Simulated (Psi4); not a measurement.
**S2 (SMILES S=S): UOMP2/cc-pVTZ (density fitting for correlation)**

What is the vertical triplet–singlet gap of S2 at UOMP2/cc-pVTZ (density fitting for correlation)? The job is set up through a Python script.

The calculation is run with Psi4 1.11.

### Step 1. Starting point

S2: 2 atoms, total charge 0, spin state triplet. SMILES: `S=S`. The bond length is the measured one.

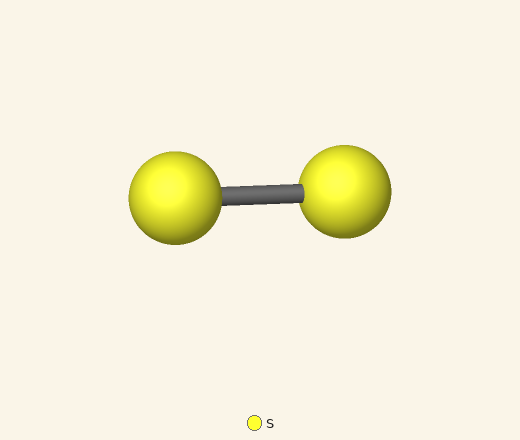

Viewed from a chosen angle; sulfur yellow.

### Step 2. The energy at UOMP2/cc-pVTZ (density fitting for correlation)

Contents of s2.xyz:

```xyz
2
S2
S      0.000000     0.000000     0.000000
S      0.000000     0.000000     1.889200
```

Contents of job.py:

```python
import psi4

psi4.set_memory(1600000000)
psi4.set_num_threads(1)
psi4.set_output_file('run.log', False)

with open('s2.xyz') as f:
    atoms = ''.join(f.readlines()[2:])
mol = psi4.geometry('0 3\n' + atoms + 'symmetry c1\nno_reorient\nno_com')

options = {'basis': 'cc-pVTZ', 'reference': 'uhf', 'puream': True, 'e_convergence': 1e-09, 'd_convergence': 1e-08, 'scf_type': 'pk', 'num_frozen_docc': 10, 'maxiter': 100}
psi4.set_options(options)

E = psi4.energy("omp2", molecule=mol)
print(f'total energy {E:.8f} hartree = {E * 27.211386:.5f} eV')
for k, v in sorted(psi4.core.scalar_variables().items()):
    print(f'{k:45s} {v:18.10f}')
```

Launch:

```bash
$ python job.py
```

run.log:

```text
h
    h
    h

    -----------------------------------------------------------------------

    Memory:     1.5 GiB
    Threads:    1
                ecpint, einsums, f̶o̶r̶t̶e̶, gauxc, gcp, g̶d̶m̶a̶, geometric, g̶p̶u̶_̶d̶f̶c̶c̶,
                i̶n̶t̶e̶g̶r̶a̶t̶o̶r̶x̶x̶, i̶p̶i̶, libefp, m̶d̶i̶, m̶p̶2̶d̶, m̶r̶c̶c̶, ooo,
                o̶p̶e̶n̶f̶e̶r̶m̶i̶o̶n̶p̶s̶i̶4̶, pcmsolver, p̶s̶i̶4̶f̶o̶c̶k̶c̶i̶, p̶s̶i̶x̶a̶s̶,
                p̶y̶e̶i̶n̶s̶u̶m̶s̶, r̶e̶s̶p̶, s̶i̶m̶i̶n̶t̶, s̶n̶s̶m̶p̶2̶,
                v̶2̶r̶d̶m̶_̶c̶a̶s̶s̶c̶f̶

   => Loading Basis Set <=

    Name: CC-PVTZ
    Role: ORBITAL
    Keyword: BASIS

         ---------------------------------------------------------
                                   SCF
                              UHF Reference
                        1 Threads,   1525 MiB Core
         ---------------------------------------------------------

  ==> Geometry <==

    Molecular point group: c1
    Full point group: C_inf_v

    Geometry (in Angstrom), charge = 0, multiplicity = 3:

       Center              X                  Y                   Z               Mass
    ------------   -----------------  -----------------  -----------------  -----------------
         S            0.000000000000     0.000000000000     0.000000000000    31.972071174400
         S            0.000000000000     0.000000000000     1.889200000000    31.972071174400

  Running in c1 symmetry.

  Rotational constants: A = ************  B =      0.14773  C =      0.14773 [cm^-1]
  Rotational constants: A = ************  B =   4428.84575  C =   4428.84575 [MHz]
  Nuclear repulsion =   71.707265472962106

  Charge       = 0
  Multiplicity = 3
  Electrons    = 32
  Nalpha       = 17
  Nbeta        = 15

  ==> Algorithm <==

  SCF Algorithm Type is PK.
  DIIS enabled.
  MOM disabled.
  Fractional occupation disabled.
  Guess Type is SAD.
  Energy threshold   = 1.00e-09
  Density threshold  = 1.00e-08
  Integral threshold = 1.00e-12

  ==> Primary Basis <==

  Basis Set: CC-PVTZ
    Blend: CC-PVTZ
    Number of shells: 24
    Number of basis functions: 68
    Number of Cartesian functions: 78
    Spherical Harmonics?: true
    Max angular momentum: 3

  ==> Integral Setup <==

  Using in-core PK algorithm.
   Calculation information:
      Number of atoms:                   2
      Number of AO shells:              24
      Number of primitives:            120
      Number of atomic orbitals:        78
      Number of basis functions:        68

      Integral cutoff                 1.00e-12
      Number of threads:                 1

  Performing in-core PK
  Using 5506062 doubles for integral storage.
  We computed 45149 shell quartets total.
  Whereas there are 45150 unique shell quartets.

  ==> DiskJK: Disk-Based J/K Matrices <==

    J tasked:                  Yes
    K tasked:                  Yes
    wK tasked:                  No
    Memory [MiB]:             1144
    Schwarz Cutoff:          1E-12

  Minimum eigenvalue in the overlap matrix is 3.0180861629E-03.
  Reciprocal condition number of the overlap matrix is 8.1936030588E-04.
    Using symmetric orthogonalization.

  ==> Pre-Iterations <==

  SCF Guess: Superposition of Atomic Densities via on-the-fly atomic UHF (no occupation information).

   -------------------------
    Irrep   Nso     Nmo
   -------------------------
     A         68      68
   -------------------------
    Total      68      68
   -------------------------

  ==> Iterations <==

                        Total Energy        Delta E     RMS |[F,P]|

   @UHF iter SAD:  -794.66720547547948   -7.94667e+02   0.00000e+00
   @UHF iter   1:  -795.07444870183156   -4.07243e-01   2.38393e-03 DIIS/ADIIS
   @UHF iter   2:  -795.09258191875301   -1.81332e-02   8.33363e-04 DIIS/ADIIS
   @UHF iter   3:  -795.09568296192447   -3.10104e-03   3.66021e-04 DIIS/ADIIS
   @UHF iter   4:  -795.09658525776808   -9.02296e-04   1.06173e-04 DIIS/ADIIS
   @UHF iter   5:  -795.09665699930531   -7.17415e-05   2.95896e-05 DIIS
   @UHF iter   6:  -795.09666274370215   -5.74440e-06   7.86747e-06 DIIS
   @UHF iter   7:  -795.09666324493890   -5.01237e-07   1.54730e-06 DIIS
   @UHF iter   8:  -795.09666326484739   -1.99085e-08   3.95472e-07 DIIS
   @UHF iter   9:  -795.09666326616025   -1.31286e-09   8.05254e-08 DIIS
   @UHF iter  10:  -795.09666326621050   -5.02496e-11   1.59704e-08 DIIS
   @UHF iter  11:  -795.09666326621209   -1.59162e-12   3.92587e-09 DIIS
  Energy and wave function converged.

  ==> Post-Iterations <==

   @Spin Contamination Metric:   5.216240092E-02
   @S^2 Expected:                2.000000000E+00
   @S^2 Observed:                2.052162401E+00
   @S   Expected:                1.000000000E+00
   @S   Observed:                1.000000000E+00

    Orbital Energies [Eh]
    ---------------------

    Alpha Occupied:

       1A    -92.018363     2A    -92.018360     3A     -9.018329
       4A     -9.017973     5A     -6.704962     6A     -6.704962
       7A     -6.704891     8A     -6.704891     9A     -6.694850
      10A     -6.693854    11A     -1.113254    12A     -0.866389
      13A     -0.536091    14A     -0.536091    15A     -0.532571
      16A     -0.379534    17A     -0.379534

    Alpha Virtual:

      18A      0.131533    19A      0.319848    20A      0.365591
      21A      0.365591    22A      0.383768    23A      0.425940
      24A      0.425940    25A      0.431487    26A      0.446905
[... 13 lines of this table left out ...]
      66A      3.130891    67A      3.697294    68A      5.026649

    Beta Occupied:

       1A    -92.007160     2A    -92.007155     3A     -9.006217
       4A     -9.005754     5A     -6.689861     6A     -6.688819
       7A     -6.676802     8A     -6.676802     9A     -6.676694
      10A     -6.676694    11A     -1.049204    12A     -0.724379
      13A     -0.493685    14A     -0.411998    15A     -0.411998

    Beta Virtual:

      16A      0.011979    17A      0.011979    18A      0.157274
      19A      0.327720    20A      0.379708    21A      0.379708
      22A      0.397645    23A      0.445682    24A      0.481432
[... 14 lines of this table left out ...]
      67A      3.721190    68A      5.045990

    Final Occupation by Irrep:
              A
    DOCC [    15 ]
    SOCC [     2 ]
    NA   [    17 ]
    NB   [    15 ]

  @UHF Final Energy:  -795.09666326621209

   => Energetics <=

    Nuclear Repulsion Energy =             71.7072654729621064
    One-Electron Energy =               -1241.7797345546873657
    Two-Electron Energy =                 374.9758058155132971
    Total Energy =                       -795.0966632662120901

  UHF NO Occupations:
  HONO-2 :   15  A 1.9900900
  HONO-1 :   16  A 1.0000000
  HONO-0 :   17  A 1.0000000
  LUNO+0 :   18  A 0.0099100
  LUNO+1 :   19  A 0.0099100
  LUNO+2 :   20  A 0.0037267
  LUNO+3 :   21  A 0.0024765

Computation Completed

Properties will be evaluated at   0.000000,   0.000000,   0.000000 [a0]

Properties computed using the SCF density matrix

 Multipole Moments:

 ------------------------------------------------------------------------------------
     Multipole            Electronic (a.u.)      Nuclear  (a.u.)        Total (a.u.)
 ------------------------------------------------------------------------------------

 L = 1.  Multiply by 2.5417464519 to convert [e a0] to [Debye]
 Dipole X            :          0.0000000            0.0000000            0.0000000
 Dipole Y            :         -0.0000000            0.0000000           -0.0000000
 Dipole Z            :        -57.1211295           57.1211295            0.0000000
 Magnitude           :                                                    0.0000000

 ------------------------------------------------------------------------------------

	total time  =         10 seconds =       0.17 minutes
  Constructing Basis Sets for DFOCC...

   => Loading Basis Set <=

    Name: (CC-PVTZ AUX)
    Role: JKFIT
    Keyword: DF_BASIS_SCF

   => Loading Basis Set <=

    Name: (CC-PVTZ AUX)
    Role: RIFIT
    Keyword: DF_BASIS_CC

  Module DFOCC Options:
  ----------------------------------------------------------------------------
  ACTIVE                        => (empty)
  BASIS_RELATIVISTIC            => (empty)
  BENCH                         => (empty)
  CC_DIIS_MAX_VECS              => (empty)
  CC_DIIS_MIN_VECS              => (empty)
  CC_LAMBDA                     => (empty)
  CC_MAXITER                    => (empty)
  CC_TYPE                       => (empty)
  CHOLESKY                      => FALSE           !
  CHOLESKY_TOLERANCE            => (empty)
  CI_TYPE                       => (empty)
  COMPUT_S2                     => (empty)
  CUBEPROP_BASIS_FUNCTIONS      => (empty)
  CUBEPROP_FILEPATH             => (empty)
  CUBEPROP_ISOCONTOUR_THRESHOLD => (empty)
  CUBEPROP_ORBITALS             => (empty)
  CUBEPROP_TASKS                => (empty)
  CUBIC_BASIS_TOLERANCE         => (empty)
  CUBIC_BLOCK_MAX_POINTS        => (empty)
  CUBIC_GRID_OVERAGE            => (empty)
  CUBIC_GRID_SPACING            => (empty)
  CUTOFF                        => (empty)
  DDX                           => (empty)
  DEBUG                         => (empty)
  DERTYPE                       => (empty)
  DF_BASIS_CC                   => (empty)
  DIE_IF_NOT_CONVERGED          => (empty)
  DKH_ORDER                     => (empty)
  DOCC                          => (empty)
  DO_DIIS                       => (empty)
  DO_LEVEL_SHIFT                => (empty)
  DO_SCS                        => FALSE           !
  DO_SOS                        => FALSE           !
  E3_SCALE                      => (empty)
  EKT_IP                        => (empty)
  EXTERNAL_POTENTIAL_SYMMETRY   => (empty)
  E_CONVERGENCE                 => 1e-09           !
  FREEZE_CORE                   => (empty)
  FREEZE_CORE_POLICY            => (empty)
  FROZEN_DOCC                   => (empty)
  FROZEN_UOCC                   => (empty)
  HESS_TYPE                     => (empty)
  INTEGRAL_CUTOFF               => (empty)
  INTEGRAL_PACKAGE              => (empty)
  LEVEL_SHIFT                   => (empty)
  LINEQ_SOLVER                  => (empty)
  LITERAL_CFOUR                 => (empty)
  LS_THC_BASIS_TOLERANCE        => (empty)
  LS_THC_DF                     => (empty)
  LS_THC_PRUNING_SCHEME         => (empty)
  LS_THC_RADIAL_POINTS          => (empty)
  LS_THC_SPHERICAL_POINTS       => (empty)
  LS_THC_S_EPSILON              => (empty)
  LS_THC_WEIGHTS_TOLERANCE      => (empty)
  MAT_NUM_COLUMN_PRINT          => (empty)
  MAX_MOGRAD_CONVERGENCE        => (empty)
  MAX_RADIAL_MOMENT             => (empty)
  MBIS_D_CONVERGENCE            => (empty)
  MBIS_MAXITER                  => (empty)
  MBIS_PRUNING_SCHEME           => (empty)
  MBIS_RADIAL_POINTS            => (empty)
  MBIS_SPHERICAL_POINTS         => (empty)
  MOLDEN_WITH_VIRTUAL           => (empty)
  MOLDEN_WRITE                  => (empty)
  MO_DIIS_NUM_VECS              => (empty)
  MO_MAXITER                    => (empty)
  MO_STEP_MAX                   => (empty)
  MP2_AMP_TYPE                  => (empty)
  MP2_OS_SCALE                  => (empty)
  MP2_SOS_SCALE                 => (empty)
  MP2_SOS_SCALE2                => (empty)
  MP2_SS_SCALE                  => (empty)
  MP2_TYPE                      => (empty)
  MP_TYPE                       => (empty)
  NAT_ORBS                      => FALSE           !
  NUM_FROZEN_DOCC               => 10              !
  NUM_FROZEN_UOCC               => (empty)
  NUM_GPUS                      => (empty)
  OCC_ORBS_PRINT                => (empty)
  OEPROP                        => (empty)
  OO_SCALE                      => (empty)
  OPT_METHOD                    => (empty)
  ORBITAL_OPTIMIZER_PACKAGE     => (empty)
  ORB_OPT                       => TRUE            !
  ORB_RESP_SOLVER               => (empty)
  ORTH_TYPE                     => (empty)
  PARENT_SYMMETRY               => (empty)
  PCG_BETA_TYPE                 => (empty)
  PCG_CONVERGENCE               => (empty)
  PCG_MAXITER                   => (empty)
  PCM                           => (empty)
  PE                            => (empty)
  PPL_TYPE                      => (empty)
  PRINT                         => (empty)
  PRINT_NOONS                   => (empty)
  PROPERTIES                    => (empty)
  PROPERTIES_ORIGIN             => (empty)
  PUREAM                        => TRUE            !
  QCHF                          => (empty)
  QC_MODULE                     => (empty)
  RAS1                          => (empty)
  RAS2                          => (empty)
  RAS3                          => (empty)
  RAS4                          => (empty)
  READ_SCF_3INDEX               => (empty)
  REGULARIZATION                => (empty)
  REG_PARAM                     => (empty)
  RELATIVISTIC                  => (empty)
  REMP_A                        => (empty)
  RESTRICTED_DOCC               => (empty)
  RESTRICTED_UOCC               => (empty)
  RMS_MOGRAD_CONVERGENCE        => (empty)
  R_CONVERGENCE                 => (empty)
  SCF_TYPE                      => PK              !
  SCREENING                     => (empty)
  SCS_TYPE                      => (empty)
  SOCC                          => (empty)
  SOS_TYPE                      => (empty)
  TRIPLES_IABC_TYPE             => (empty)
  WFN                           => (empty)
  WFN_TYPE                      => DF-OMP2         !
  WRITER_FILE_LABEL             => (empty)
  ZORA_BASIS_TOLERANCE          => (empty)
  ZORA_NR_DEBUG                 => (empty)
  ZORA_PRUNING_SCHEME           => (empty)
  ZORA_RADIAL_POINTS            => (empty)
  ZORA_SPHERICAL_POINTS         => (empty)

	Warning: cc_lambda option is changed to TRUE
	For this residual convergence, default PCG convergence is:     1.00e-07
	For this energy convergence, default RMS orbital gradient is:     3.16e-07
	For this energy convergence, default MAX orbital gradient is:     2.00e-06

 ==============================================================================
 ==============================================================================
 ==============================================================================

                      DF-OMP2 (DF-OO-MP2)

 ==============================================================================
 ==============================================================================
 ==============================================================================

	MO Hessian type is changed to 'APPROX_DIAG'
	MO spaces...

	 FC   AOCC   BOCC  AVIR   BVIR   FV
	------------------------------------------
	 10     7     5    51     53     0
	Number of basis functions in the DF-HF basis: 242
	Number of basis functions in the DF-CC basis: 244

	Minimum required memory for amplitudes:      2.92 MB

	Computing DF-MP2 energy using SCF MOs (Canonical DF-MP2)...
	=======================================================================
	Nuclear Repulsion Energy (a.u.)    :    71.70726547296211
	DF-HF Energy (a.u.)                :  -795.09666326621209
	REF Energy (a.u.)                  :  -795.09666326621209
	Alpha-Alpha Contribution (a.u.)    :    -0.04511698720341
	Alpha-Beta Contribution (a.u.)     :    -0.22887932953081
	Beta-Beta Contribution (a.u.)      :    -0.03813705014274
	Scaled_SS Correlation Energy (a.u.):    -0.02775134578205
	Scaled_OS Correlation Energy (a.u.):    -0.27465519543698
	DF-SCS-MP2 Total Energy (a.u.)     :  -795.39906980743103
	DF-SOS-MP2 Total Energy (a.u.)     :  -795.39420639460218
	DF-SCS(N)-MP2 Total Energy (a.u.)  :  -795.24319037194130
	DF-MP2 Correlation Energy (a.u.)   :    -0.31213336687697
	DF-MP2 Total Energy (a.u.)         :  -795.40879663308908
	=======================================================================

	Number of alpha independent-pairs:937
	Number of beta independent-pairs :845

 ==============================================================================
 ================ Performing DF-OMP2 iterations... ============================
 ==============================================================================
	            Minimizing DF-MP2-L Functional
	            ------------------------------
 Iter       E_total           DE           RMS MO Grad      MAX MO Grad      RMS T2
 ----    ---------------    ----------     -----------      -----------     ----------
	successfully fired up coupled DIIS...
   1     -795.4143504216     -5.55e-03       1.58e-03         2.15e-02        5.10e-05
   2     -795.4157486792     -1.40e-03       8.21e-04         1.19e-02        2.39e-05
   3     -795.4163274262     -5.79e-04       2.32e-04         2.69e-03        2.27e-05
[... 21 lines of this table left out ...]
  25     -795.4164155160     -1.14e-13       1.15e-08         1.75e-07        1.47e-10

 ==============================================================================
 ======================== DF-OMP2 ITERATIONS ARE CONVERGED ====================
 ==============================================================================

	Computing MP2 energy using optimized MOs...
	=======================================================================
	Nuclear Repulsion Energy (a.u.)    :    71.70726547296211
	DF-HF Energy (a.u.)                :  -795.09666326621209
	REF Energy (a.u.)                  :  -795.08903160287537
	Alpha-Alpha Contribution (a.u.)    :    -0.04681381068881
	Alpha-Beta Contribution (a.u.)     :    -0.23919377184874
	Beta-Beta Contribution (a.u.)      :    -0.04137633057508
	Scaled_SS Correlation Energy (a.u.):    -0.02939671375463
	Scaled_OS Correlation Energy (a.u.):    -0.28703252621848
	DF-SCS-MP2 Total Energy (a.u.)     :  -795.40546084284847
	DF-SOS-MP2 Total Energy (a.u.)     :  -795.37606412909383
	DF-SCS(N)-MP2 Total Energy (a.u.)  :  -795.24424625149982
	DF-MP2 Correlation Energy (a.u.)   :    -0.31975224977589
	DF-MP2 Total Energy (a.u.)         :  -795.41641551598798
	=======================================================================

	=======================================================================
	================ DF-OMP2 FINAL RESULTS ================================
	=======================================================================
	Nuclear Repulsion Energy (a.u.)    :    71.70726547296211
	DF-HF Energy (a.u.)                :  -795.09666326621209
	REF Energy (a.u.)                  :  -795.08903160287537
	DF-SCS-OMP2 Total Energy (a.u.)    :  -795.40546084284847
	DF-SOS-OMP2 Total Energy (a.u.)    :  -795.37606412909383
	DF-SCS(N)-OMP2 Total Energy (a.u.) :  -795.24424625149982
	DF-OMP2 Correlation Energy (a.u.)  :    -0.31975224975827
	Edfomp2 - Eref (a.u.)              :    -0.32738391309499
	DF-OMP2 Total Energy (a.u.)        :  -795.41641551597036
	=======================================================================

	total time  =         14 seconds =       0.23 minutes
```

Run time: 26 s. Hardware: 1 thread of Intel Xeon Platinum 8259CL at 2.50GHz (Skylake/Cascade Lake), shared host; peak memory 0.42 GiB.

[end of part 1 of 2]
